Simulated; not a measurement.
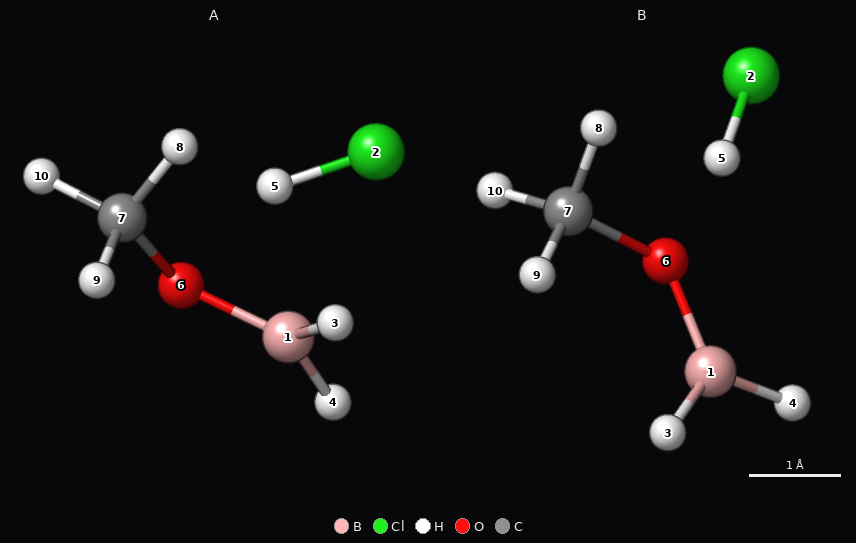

Two geometries of CH$_{6}$BClO (started from a transition state, displaced along its imaginary mode), drawn at one scale. One is the start of a relaxation, the other its converged end. The picture is a ball-and-stick view, seen at a tilt.

All numbers below come from RKS PBE0-D4/def2-TZVP. (force threshold 0.005 eV/Å; at most 200 steps)

Question: Which one is relaxed?

Answer: Structure B is the relaxed one. H3 moves most after the best rigid fit: 1.62 Å. Largest moves by element: H 1.62 Å, Cl 1.40 Å, O 0.76 Å, B 0.48 Å, C 0.22 Å. Near-neighbour distances that change, for instance: B1–Cl2 2.550 → 4.089 Å, Cl2–H5 1.190 → 1.299 Å, B1–H4 1.208 → 1.194 Å, B1–H3 1.208 → 1.200 Å. Bond angles that change, for instance: B1–O6–C7 118.6° → 123.0°, O6–C7–H8 112.7° → 108.6°, O6–C7–H9 107.4° → 110.6°. Among other motions, groups turn about O6–C7 by about 65°. The energy falls by 17.3 kcal/mol in 26 accepted moves (28 points after the start). The largest force component goes from 4.6 to 0.0048 eV/Å. The line search rejected the trial steps at points 16, 26 of the run, counted from 0. The run took of the order of 4 core-minutes on a shared host.
